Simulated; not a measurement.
# CrB2Mo2: what a guessed cell relaxes into, part 2 of 3

The task: take a trial cell of CrB2Mo2 to zero force and stress.

DFT PBE, scalar-relativistic, plane waves, PAW. Earlier steps stand in the parts before.

**3. Rough relaxation on the coarse mesh**

Input file input.yaml:

```yaml
crystal:
  lattice:
    - [3.50612174, 0.0, 0.0]
    - [-1.75306087, 3.0363905, 0.0]
    - [0.0, 0.0, 5.78726614]
  atoms:
    - { symbol: Cr, position: [0.0, 0.0, 0.5], spin: 3.0 }
    - { symbol: B, position: [0.0, 0.0, 0.81916415] }
    - { symbol: B, position: [0.0, 0.0, 0.18083585] }
    - { symbol: Mo, position: [0.33333333, 0.66666667, 0.5] }
    - { symbol: Mo, position: [0.66666667, 0.33333333, 0.5] }
basis:
  ecutwfc: 420
kpoints:
  mp_grid: { grid: [6, 6, 4] }
hamiltonian:
  xc: pbe
scf:
  occupations: { method: gaussian, width: 0.1 }
  lower_state_search: "off"
output:
  forces: true
  stress: true
  eigenvalues: true
  populations: true
magnetization:
  spin_polarized: true
relax:
  adjacent_minimum: "off"
  f_tol: 0.04
  max_steps: 70
  cell: { stress_tol: 0.4 }
```

Run with:

```sh
dft run input.yaml --threads 1 --pin off --max-ram 2560MiB --backend cpu --events-out ev --progress --plain --runs-dir out
```

Standard output:

```text
Warning: RAYON_NUM_THREADS=1 ignored (pool sized by the plan → 1); use --threads N
Engine: dft, x86_64-unknown-linux-gnu
Pseudopotentials: kind: paw
Pseudopotential: Cr, paw, valence charge 14, recommended cutoff 420 eV (normal), Cr.paw
Pseudopotential: B, paw, valence charge 3, recommended cutoff 420 eV (normal), B.paw
Pseudopotential: Mo, paw, valence charge 14, recommended cutoff 420 eV (normal), Mo.paw
Functional definition: PBE
  parameter kappa = 0.804
  parameter beta = 0.06672455060314922
  exchange = pbe_x(kappa = kappa, mu = beta*pi^2/3)
  correlation = pbe_c(beta = beta)
Crystal: 5 atoms, lattice volume = 61.611 Å³
Basis set: ecut = 420 eV, 1189 PW (Γ), exchange–correlation on 48×48×80 points (8 copies of the dense FFT grid, shifted against one another)
Bands: 31, of which v1, the nominal top of the filled ones, is band 24 counted from 1 (23 counted from 0)
Symmetry: 24 space group operations
Space group: P6/mmm (ITA 191), of the structure as read, at distance tolerance 3.9e-5 Å
Magnetic group: BNS 191.233 (UNI 1463), of the structure as read, at distance tolerance 3.9e-5 Å
k-points: 21 of 144
Non-local potential: Cr, projectors of the file, l = 0: 3, l = 1: 2, l = 2: 3, l = 3: 1
Non-local potential: B, projectors of the file, l = 0: 2, l = 1: 2, l = 2: 1
Non-local potential: Mo, projectors of the file, l = 0: 3, l = 1: 2, l = 2: 2, l = 3: 1
PAW form: soft (Blöchl's): semilocal exchange-correlation on the pseudo side does not see the compensation charge
PAW one-centre angular grid: Cr, 590 points (default); XC on 64 Gauss nodes
PAW one-centre angular grid: B, 110 points (default); XC on 64 Gauss nodes
PAW one-centre angular grid: Mo, 590 points (default); XC on 64 Gauss nodes
Initial density: superposition of atomic densities (chi_scale 0.1, normalization cell)
Starting moments: Σ|m| = 3 μB on 1 of 5 sites
Initial wavefunctions: pseudopotential atomic-orbital guess
Functional: x = pbe(κ = 0.804, μ = 0.2195149727645171), c = pbe(β = 0.06672455060314922)
SCF iter   1: F=—  HF=-13577.303753 eV  |F-HF|=—  |Δ(HF+E_count)|=         —  Δρ=1.08e-1 (↑5.58e-2 ↓1.08e-1)  dr2=1.51e1  dr2_m=2.89e0  M=0.550 μB ∫|m|=0.944 μB  β_m=0.30  ethr=3.10e-3  ⟨swp⟩=7.5  Hψ=6377  notcnv=0
preconditioner: auto → Kerker (q_TF=auto, 2.617 Å⁻¹)  [metal: Δε(μ)=0.060 eV  Ē_g=7.360 eV  σ=0.100 eV  W_gap=0.33  n_scr=22 (ndim 8)  ℏωp=23.2 eV  f_vac=0.010  D(μ)=3.01/eV (n_scr^D=22)]
spin=Collinear: Kerker preconditioning applied to the charge; magnetization (m = ρ↑ − ρ↓) channel mixes plain (no charge-response kernel on spin).
SCF iter   2: F=—  HF=-13576.250645 eV  |F-HF|=—  |Δ(HF+E_count)|=    1.05e0  Δρ=7.77e-2 (↑7.77e-2 ↓7.44e-2)  dr2=6.93e0  dr2_m=2.69e0  M=0.658 μB ∫|m|=1.008 μB  β_m=0.30  ethr=3.10e-3  ⟨swp⟩=2.9  Hψ=2364  notcnv=0  defer=63
preconditioner: auto → Resta (q_TF=auto, 2.617 Å⁻¹)  ε∞=11.2  [insulator: Δε(μ)=0.114 eV  Ē_g=7.270 eV  σ=0.100 eV  W_gap=0.56  n_scr=22 (ndim 8)  ℏωp=23.2 eV  f_vac=0.005  D(μ)=2.64/eV (n_scr^D=22)  ε∞_Penn≈11.2]
spin=Collinear: Resta preconditioning applied to the charge; magnetization (m = ρ↑ − ρ↓) channel mixes plain (no charge-response kernel on spin).
SCF iter   3: F=—  HF=-13575.252505 eV  |F-HF|=—  |Δ(HF+E_count)|=   9.98e-1  Δρ=7.49e-2 (↑6.05e-2 ↓7.49e-2)  dr2=2.75e0  dr2_m=2.41e0  M=0.771 μB ∫|m|=1.049 μB  β_m=0.30  ethr=3.10e-3  ⟨swp⟩=2.4  Hψ=2063  notcnv=0  defer=61
SCF iter   4: F=—  HF=-13574.678130 eV  |F-HF|=—  |Δ(HF+E_count)|=   5.74e-1  Δρ=6.55e-2 (↑6.55e-2 ↓5.88e-2)  dr2=2.94e-1  dr2_m=2.14e0  M=0.888 μB ∫|m|=1.177 μB  β_m=0.30  ethr=3.10e-3  ⟨swp⟩=2.8  Hψ=2379  notcnv=0  defer=61
SCF iter   5: F=—  HF=-13574.974236 eV  |F-HF|=—  |Δ(HF+E_count)|=   2.96e-1  Δρ=5.69e-2 (↑4.72e-2 ↓5.69e-2)  dr2=4.55e-1  dr2_m=1.52e0  M=0.588 μB ∫|m|=0.937 μB  β_m=0.30  ethr=6.12e-4  ⟨swp⟩=2.1  Hψ=2033  notcnv=0  defer=61
SCF iter   6: F=—  HF=-13575.135618 eV  |F-HF|=—  |Δ(HF+E_count)|=   1.61e-1  Δρ=4.52e-2 (↑3.93e-2 ↓4.52e-2)  dr2=2.02e-1  dr2_m=1.00e0  M=0.435 μB ∫|m|=0.816 μB  β_m=0.30  ethr=6.12e-4  ⟨swp⟩=1.6  Hψ=1634  notcnv=0  defer=61
Mixer restart at iter 6: flushing history
spin-set hold released at iteration 6 (the charge has settled, or the pull on large starting moments outlasts its swing): the magnetisation degrees of freedom join the quasi-Newton model from the next iteration; the mixer history was flushed
SCF iter   7: F=—  HF=-13575.247182 eV  |F-HF|=—  |Δ(HF+E_count)|=   1.12e-1  Δρ=3.59e-2 (↑3.59e-2 ↓3.28e-2)  dr2=5.80e-2  dr2_m=6.61e-1  M=0.328 μB ∫|m|=0.713 μB  β_m=0.63  ethr=4.21e-4  ⟨swp⟩=2.0  Hψ=1593  notcnv=0  defer=61
SCF iter   8: F=—  HF=-13575.746362 eV  |F-HF|=—  |Δ(HF+E_count)|=   4.99e-1  Δρ=3.95e-2 (↑2.23e-2 ↓3.95e-2)  dr2=2.77e0  dr2_m=4.36e-2  M=0.078 μB ∫|m|=0.247 μB  β_m=0.25  ethr=1.21e-4  ⟨swp⟩=3.2  Hψ=2943  notcnv=0  defer=62  recentre
SCF iter   9: F=—  HF=-13575.428560 eV  |F-HF|=—  |Δ(HF+E_count)|=   3.18e-1  Δρ=1.83e-2 (↑1.83e-2 ↓1.44e-2)  dr2=1.81e-2  dr2_m=1.50e-1  M=0.151 μB ∫|m|=0.408 μB  β_m=0.46  ethr=1.21e-4  ⟨swp⟩=2.8  Hψ=3045  notcnv=0  defer=65
SCF iter  10: F=—  HF=-13575.482247 eV  |F-HF|=—  |Δ(HF+E_count)|=   5.37e-2  Δρ=1.70e-3 (↑1.70e-3 ↓1.68e-3)  dr2=1.46e-3  dr2_m=1.42e-3  M=0.004 μB ∫|m|=0.090 μB  β_m=0.73  ethr=3.76e-5  ⟨swp⟩=2.4  Hψ=2248  notcnv=0  defer=65
SCF iter  11: F=—  HF=-13575.484033 eV  |F-HF|=—  |Δ(HF+E_count)|=   1.79e-3  Δρ=8.56e-4 (↑8.56e-4 ↓7.99e-4)  dr2=2.95e-4  dr2_m=3.34e-4  M=0.003 μB ∫|m|=0.049 μB  β_m=0.87  ethr=3.05e-6  ⟨swp⟩=2.1  Hψ=1806  notcnv=0  defer=63
SCF iter  12: F=—  HF=-13575.484796 eV  |F-HF|=—  |Δ(HF+E_count)|=   7.63e-4  Δρ=1.76e-4 (↑1.57e-4 ↓1.76e-4)  dr2=6.20e-5  dr2_m=9.85e-6  M=0.001 μB ∫|m|=0.005 μB  β_m=0.93  ethr=6.14e-7  ⟨swp⟩=3.0  Hψ=2681  notcnv=0  defer=63
SCF iter  13: F=—  HF=-13575.485011 eV  |F-HF|=—  |Δ(HF+E_count)|=   2.15e-4  Δρ=7.89e-5 (↑7.89e-5 ↓6.55e-5)  dr2=8.09e-6  dr2_m=1.49e-6  M=0.000 μB ∫|m|=0.004 μB  β_m=0.97  ethr=1.29e-7  ⟨swp⟩=2.2  Hψ=1868  notcnv=0  defer=64
SCF iter  14: F=—  HF=-13575.485018 eV  |F-HF|=—  |Δ(HF+E_count)|=   7.00e-6  Δρ=2.70e-5 (↑2.03e-5 ↓2.70e-5)  dr2=1.58e-6  dr2_m=1.46e-8  M=0.000 μB ∫|m|=0.000 μB  β_m=0.98  ethr=1.69e-8  ⟨swp⟩=2.2  Hψ=2007  notcnv=0  defer=64
iter 15 did not close the SCF: its close was put off for a magnetic moment that had not settled (scf_convergence_deferred on its scf_iter line)
SCF iter  15: F=-13575.485018 eV  HF=-13575.485018 eV  |F-HF|=1.62e-8  |Δ(HF+E_count)|=   7.83e-8  Δρ=6.05e-6 (↑6.05e-6 ↓4.11e-6)  dr2=9.73e-8  dr2_m=8.67e-9  M=-0.000 μB ∫|m|=0.000 μB  β_m=0.99  ethr=2.08e-10  ⟨swp⟩=10.2  Hψ=6375  notcnv=0
iter 16 did not close the SCF: its close was put off for a magnetic moment that had not settled (scf_convergence_deferred on its scf_iter line)
SCF iter  16: F=-13575.485018 eV  HF=-13575.485018 eV  |F-HF|=3.39e-8  |Δ(HF+E_count)|=   3.33e-8  Δρ=4.92e-6 (↑4.92e-6 ↓2.00e-6)  dr2=4.40e-8  dr2_m=2.77e-9  M=-0.000 μB ∫|m|=0.000 μB  β_m=1.00  ethr=2.03e-10  ⟨swp⟩=2.3  Hψ=4121  notcnv=0
iter 17 did not close the SCF: its close was put off for a magnetic moment that had not settled (scf_convergence_deferred on its scf_iter line)
SCF iter  17: F=-13575.485018 eV  HF=-13575.485018 eV  |F-HF|=3.12e-8  |Δ(HF+E_count)|=   7.16e-9  Δρ=3.87e-6 (↑3.14e-6 ↓3.87e-6)  dr2=3.21e-8  dr2_m=3.34e-10  M=-0.000 μB ∫|m|=0.000 μB  β_m=0.81  ethr=9.16e-11  ⟨swp⟩=2.0  Hψ=4164  notcnv=0
iter 18 did not close the SCF: its close was put off for a magnetic moment that had not settled (scf_convergence_deferred on its scf_iter line)
SCF iter  18: F=-13575.485018 eV  HF=-13575.485018 eV  |F-HF|=6.80e-9  |Δ(HF+E_count)|=   2.06e-9  Δρ=1.75e-6 (↑1.50e-6 ↓1.75e-6)  dr2=7.00e-9  dr2_m=5.50e-11  M=-0.000 μB ∫|m|=0.000 μB  β_m=0.91  ethr=6.69e-11  ⟨swp⟩=2.0  Hψ=3314  notcnv=0
SCF iter  19: F=-13575.485018 eV  HF=-13575.485018 eV  |F-HF|=1.18e-10  |Δ(HF+E_count)|=  5.84e-10  Δρ=2.39e-7 (↑1.92e-7 ↓2.39e-7)  dr2=1.14e-10  dr2_m=2.32e-12  M=-0.000 μB ∫|m|=0.000 μB  ethr=1.46e-11  ⟨swp⟩=1.9  Hψ=3132  notcnv=0
WARN: the starting moments were not kept: the SCF closed with an absolute magnetisation of 4.4e-6 μB, where they sum to 3 μB in size (1 site). That is at most 0.1 of that sum. Measured as dr2_m measures the in/out step, that magnetisation stands 2.7e-12 eV from none, at or under the dr2_threshold of 1.0e-7 eV: it is no larger than a step whose dr2_m would equal this threshold. The system may hold no moment; this SCF shows only that its start led to no more than that. To try another start: raise the starting moments (crystal.atoms[].spin, magnetization.per_species, magnetization.initial_magnetization, or on a non-collinear deck that types none of these the spinor_matrix: blocks that start its atoms; where the total moment is fixed, keep their sum and leave initial_magnetization as it is; typed ones take the place of any that the run laid by itself, positive ones on a crystal's lanthanoids without a Hubbard term where scf.initial_density.shell_occupations: [] is typed) or, if the notice of its spin-set hold's release reads "site moments contracting" or "site moments show no strong build", lengthen the hold (scf.mixing.spin_hold: { on: { confirm: 4 } }). Each may lead to a state that holds a moment. A second SCF, from the converged charge density, with the starting moments and any scf.initial_density.shell_occupations laid on it anew, would have followed, and was not run: the deck does not ask for one (magnetization.retry_lost_moments is false, the default). To let it run, set magnetization.retry_lost_moments: true and run the deck again, where that key's refused combinations let it; where memory then withholds it, that run's warning says so.
SCF 1 converged in 19 iterations: F = -13575.485018 eV  dr2 = 1.14e-10
relax step   1: F+E_penalty+E_count = -13575.48501847 eV  Δ(F+E_penalty+E_count) = +0.000e0 eV  max|allowed force component| = 5.953e0 eV/Å  Δτ_max = 0.0000 Å  P = +157.510 GPa  Ω = 61.611 Å³  (19 SCF iters, dr2 threshold 1.00e-7 eV, accepted)
[... from here on, the SCF cycles and remarks between the steps are left out ...]
relax step   2: F+E_penalty+E_count = -13583.06256737 eV  Δ(F+E_penalty+E_count) = -7.578e0 eV  max|allowed force component| = 4.239e0 eV/Å  Δτ_max = 0.0410 Å  P = +95.982 GPa  Ω = 67.686 Å³  energy of the carried Pulay correction = -5.956e-3 eV  (12 SCF iters, dr2 threshold 5.00e-7 eV, accepted)
relax step   3: F+E_penalty+E_count = -13588.15732904 eV  Δ(F+E_penalty+E_count) = -5.095e0 eV  max|allowed force component| = 2.902e0 eV/Å  Δτ_max = 0.0588 Å  P = +55.893 GPa  Ω = 73.260 Å³  energy of the carried Pulay correction = -1.095e-2 eV  (12 SCF iters, dr2 threshold 5.00e-7 eV, accepted)
relax step   4: F+E_penalty+E_count = -13591.35969485 eV  Δ(F+E_penalty+E_count) = -3.202e0 eV  max|allowed force component| = 9.212e-1 eV/Å  Δτ_max = 0.0720 Å  P = +29.549 GPa  Ω = 78.201 Å³  energy of the carried Pulay correction = -1.505e-2 eV  (13 SCF iters, dr2 threshold 5.00e-7 eV, accepted)
relax step   5: F+E_penalty+E_count = -13592.79643175 eV  Δ(F+E_penalty+E_count) = -1.437e0 eV  max|allowed force component| = 1.031e0 eV/Å  Δτ_max = 0.0006 Å  P = +10.853 GPa  Ω = 83.348 Å³  energy of the carried Pulay correction = -1.903e-2 eV  (13 SCF iters, dr2 threshold 5.00e-7 eV, accepted)
relax step   6: F+E_penalty+E_count = -13593.02504741 eV  Δ(F+E_penalty+E_count) = -2.286e-1 eV  max|allowed force component| = 5.553e-1 eV/Å  Δτ_max = 0.0300 Å  P = +3.581 GPa  Ω = 85.739 Å³  energy of the carried Pulay correction = -2.078e-2 eV  (13 SCF iters, dr2 threshold 5.00e-7 eV, accepted)
relax step   7: F+E_penalty+E_count = -13593.05069315 eV  Δ(F+E_penalty+E_count) = -2.565e-2 eV  max|allowed force component| = 4.757e-2 eV/Å  Δτ_max = 0.0083 Å  P = -0.181 GPa  Ω = 87.775 Å³  energy of the carried Pulay correction = -2.224e-2 eV  (13 SCF iters, dr2 threshold 5.00e-7 eV, accepted)
relax step   8: F+E_penalty+E_count = -13593.05086813 eV  Δ(F+E_penalty+E_count) = -1.750e-4 eV  max|allowed force component| = 4.383e-3 eV/Å  Δτ_max = 0.0009 Å  P = -0.000 GPa  Ω = 87.673 Å³  energy of the carried Pulay correction = -2.216e-2 eV  (10 SCF iters, dr2 threshold 1.41e-7 eV, accepted)
relax step   9: F+E_penalty+E_count = -13593.43703646 eV  Δ(F+E_penalty+E_count) = -3.862e-1 eV  max|allowed force component| = 2.983e-2 eV/Å  Δτ_max = 0.0000 Å  P = +5.258 GPa  Ω = 87.673 Å³  stress off target by 7.36e0 GPa  SCF on the basis re-selected at this cell (its energy is not comparable with the rows above)  (10 SCF iters)
relax step  10: F+E_penalty+E_count = -13593.49995910 eV  Δ(F+E_penalty+E_count) = -6.292e-2 eV  max|allowed force component| = 6.217e-3 eV/Å  Δτ_max = 0.0007 Å  P = +1.433 GPa  Ω = 90.151 Å³  energy of the carried Pulay correction = -1.334e-3 eV  (15 SCF iters, dr2 threshold 5.00e-7 eV, accepted)
relax step  11: F+E_penalty+E_count = -13593.50532247 eV  Δ(F+E_penalty+E_count) = -5.363e-3 eV  max|allowed force component| = 1.807e-2 eV/Å  Δτ_max = 0.0006 Å  P = -0.114 GPa  Ω = 91.242 Å³  energy of the carried Pulay correction = -2.014e-3 eV  (14 SCF iters, dr2 threshold 5.00e-7 eV, accepted)
relax step  12: F+E_penalty+E_count = -13593.50716793 eV  Δ(F+E_penalty+E_count) = -1.845e-3 eV  max|allowed force component| = 1.796e-2 eV/Å  Δτ_max = 0.0000 Å  P = -0.128 GPa  Ω = 91.242 Å³  stress off target by 2.86e-1 GPa  SCF on the basis re-selected at this cell (its energy is not comparable with the rows above)  (8 SCF iters)
basis re-selected at this cell: Δ(F+E_penalty+E_count) = -1.845e-3 eV, ΔP = -0.014 GPa vs the last step (what re-selecting the basis moved, of the pressure what is left beyond the Pulay correction that the steps carried, after the strain that the cell walked since its last selection, with what the two solves' SCF thresholds leave and, on support functions, any second-order correction that the steps lacked; it is no measure of the basis error at this ecutwfc). This SCF's stress stands 2.86e-1 GPa from its target on what of the cell is left free (relax.cell.stress_tol is 4.00e-1 GPa) and its largest allowed force component is 1.80e-2 eV/Å (relax.f_tol is 4.00e-2 eV/Å): within both
SCF converged after 8 iterations
Magnetization: 0.0001 μB (24.0001 up, 23.9999 down)
Absolute magnetization: 0.0001 μB (∫|ρ↑−ρ↓|, with the PAW one-centre terms)
Spin contamination: 0.0000 ħ² per cell (⟨S²⟩ above its minimum at these occupations)
Per-site moments (μB) at R_I (Å): [(5.162402642018797e-5, 0.7950837361165638), (-2.4501680571613143e-7, 0.6662655544898309), (-2.450168057065578e-7, 0.6662655544898309), (2.3585284522537802e-5, 1.0451940643767998), (2.3585284522598365e-5, 1.0451940643767998)]
Free energy (F): -13593.507168 eV
Harris-Foulkes:  -13593.507168 eV  (|F-HF|=4.00e-11)
Internal energy: -13593.466708 eV  (E = F + TS)
E sigma→0 (E₀):  -13593.486938 eV
Entropy (-TS):   -0.040460 eV (-8.092 meV/atom)
Fermi energy:    9.458857 eV
--- Per-component energies (eV) ---
  E_band       = -680.192485
  E_kinetic    = 1310.041622
  E_local      = -6405.112997  (includes V_loc(G=0)·N_el)
  E_nonlocal   = 396.914294
  E_hartree    = 2628.552774
  E_xc         = -563.053887
  E_vxc        = -701.908577  (∫ρ·V_xc dr)
  E_paw        = -7757.474187  (= ΣΔE_a)
  E_vpaw       = -537.233191  (= ΣTr[D̂ρ^β])
  E_aug_tail   = 0.000426  (compensation charges beyond the density's cutoff)
  E_ewald      = -3203.334753
  E_smearing   = -0.040460  (= −TS)
  E_closure    = -0.000000  (closes the sum)
  Σ components = -13593.507168   (vs F -13593.507168, Δ=0.00e0)
--- Forces (eV/Å), atoms counted from 1 ---
  atom   1  Cr    -0.00000000    -0.00000000     0.00000000
  atom   2  B      0.00000000     0.00000000     0.01795882
  atom   3  B      0.00000000    -0.00000000    -0.01795882
  atom   4  Mo    -0.00000000     0.00000000    -0.00000000
  atom   5  Mo     0.00000000    -0.00000000     0.00000000
  max |Σ_I F_I| component: 2.31e-18 eV/Å
--- Stress (GPa, compression-positive) ---
       -0.286450       0.000000      -0.000000
       -0.000000      -0.286450       0.000000
       -0.000000       0.000000       0.188329
  P = ⅓ Tr σ = -0.1282 GPa (-1.282 kbar)
--- Band table (eV; the first three rows and the last of 42) ---
  k-point 0 ↑: bands = ["-61.7946", "-51.7301", "-51.3552", "-33.3629", "-33.1607", "-33.1607", "-26.2095", "-26.2095", "-25.9178", "-25.6061", "-25.0256", "-25.0256", "1.0653", "4.5288", "5.8930", "6.2746", "7.4000", "7.4000", "7.5944", "7.5944", "7.7564", "7.7564", "8.7644", "8.7644", "8.9591", "9.1515", "9.1515", "10.5954", "10.5954", "10.7299", "11.9841"]
[... 3 lines left out ...]
--- Relaxed structure (10 steps of the walk, 10 accepted, 2 SCFs on fresh bases) ---
  F+E_penalty+E_count = -13593.50716793 eV   max|allowed force component| = 1.796e-2 eV/Å   (the final SCF, on the basis selected at the relaxed cell)
  cell:  # Å, volume = 91.2423 Å³
    - [4.388676904897051, 1.4104858575921697e-32, 0.0]
    - [-2.1943384524485254, 3.800705688642909, 0.0]
    - [0.0, 0.0, 5.470140670843536]
  atoms:
    - { symbol: Cr, position: [5.861658448622133e-35, 1.7442774079623571e-35, 0.5] }
    - { symbol: B, position: [2.273913038973662e-35, 2.9071290132705968e-36, 0.8523630999459676] }
    - { symbol: B, position: [6.882063044624285e-36, -2.880700567695407e-35, 0.14763690005403252] }
    - { symbol: Mo, position: [0.33333333333333326, 0.6666666666666665, 0.5] }
    - { symbol: Mo, position: [0.6666666666666665, 0.33333333333333326, 0.5] }
--- Löwdin populations: 5 sites ---
  site symbol       q [e]    m [muB]
     0     Cr     13.7949     0.0001
     1      B      3.3152    -0.0000
     2      B      3.3152    -0.0000
     3     Mo     13.6864     0.0000
     4     Mo     13.6864     0.0000
  spilling = 0.004204 (of n_electrons = 48.000000)
```

Run time: 57 s. Hardware: 1 thread of Intel Xeon 6975P-C (Granite Rapids), shared host; peak memory 0.47 GiB.

Step by step:

```
step  energy from step 1 (eV/cell)  largest force component (eV/Å)  pressure (GPa)  volume (Å³)
   1                        0.0000                          5.9533          157.51        61.61
   2                       -7.5775                          4.2394           95.98        67.69
   3                      -12.6723                          2.9023           55.89        73.26
   4                      -15.8747                          0.9212           29.55        78.20
   5                      -17.3114                          1.0307           10.85        83.35
   6                      -17.5400                          0.5553            3.58        85.74
   7                      -17.5657                          0.0476           -0.18        87.78
   8                      -17.5659                          0.0044            0.00        87.67
   9                      -17.9520                          0.0298            5.26        87.67
  10                      -18.0149                          0.0062            1.43        90.15
  11                      -18.0203                          0.0181           -0.11        91.24
  12                      -18.0222                          0.0180           -0.13        91.24
```

Step 1 is the start. Steps 9, 12 each repeat the geometry before them on a plane-wave basis chosen anew, so the energy can jump there without any move.

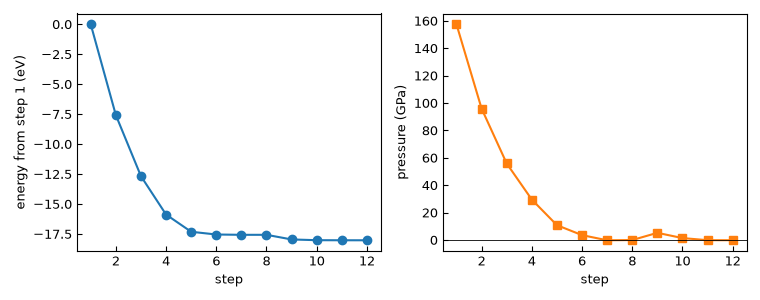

Energy and pressure along the relaxation.

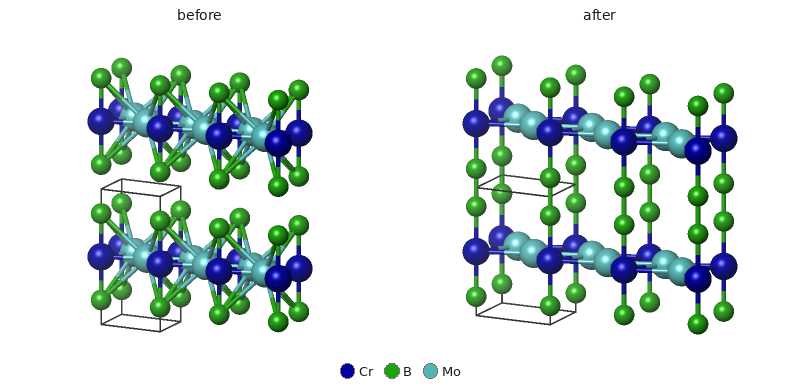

The structure before (left) and after (right) the relaxation, drawn at the same scale.

|  | before | after | change |
| --- | --- | --- | --- |
| a (Å) | 3.506 | 4.389 | +25.2 % |
| b (Å) | 3.506 | 4.389 | +25.2 % |
| c (Å) | 5.787 | 5.470 | -5.5 % |
| volume (Å³/atom) | 12.32 | 18.25 | +48.1 % |
| shortest distance (Å) | 1.847 | 1.615 | -12.6 % |
| space group (0.01 Å) | P6/mmm | P6/mmm | same |

The run keeps the 24 symmetry operations of the start, so it could not have lowered the symmetry.

By site:

```csv
atom,Löwdin electrons
Cr1,13.79
B2,3.32
B3,3.32
Mo4,13.69
Mo5,13.69
```

The Löwdin counts miss 0.20 of the 48 electrons, which the atomic orbitals do not span, so they are no charges.

[end of part 2 of 3]
